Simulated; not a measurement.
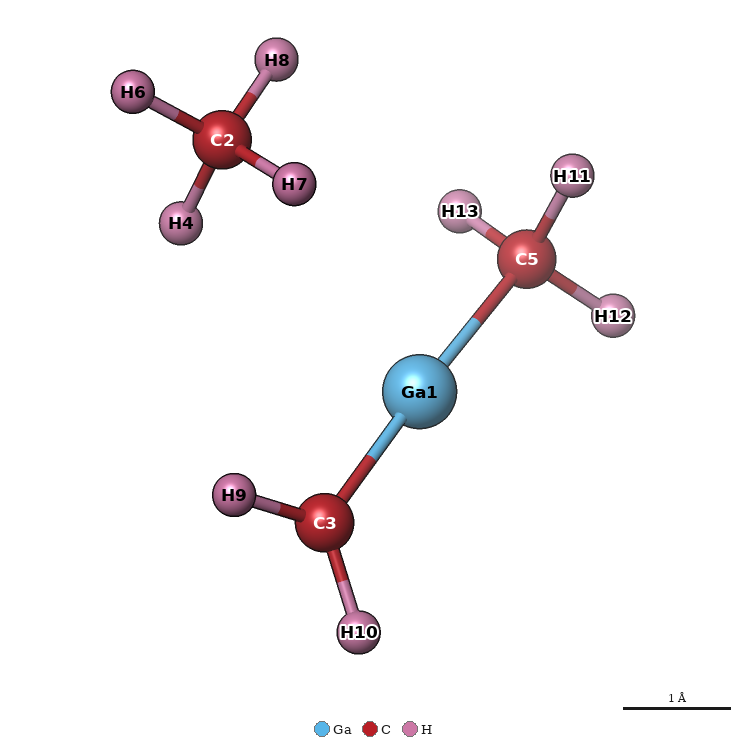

Orthographic view. Atoms fade into the background with distance from the viewer. The geometry was computed by an optimisation with PBE0-D4/def2-TZVP.

List the bonded neighbours of every atom.

Ga1: C3, C5
C2: H4, H6, H7, H8
C3: Ga1, H9, H10
C5: Ga1, H11, H12, H13
(terminal hydrogens appear only as neighbours)

The PBE0-D4/def2-TZVP run behind this (13 atoms in its input) took 44 s of wall time on 8 threads of Intel Xeon Platinum 8488C. The host was shared with other jobs. The program was a development build.
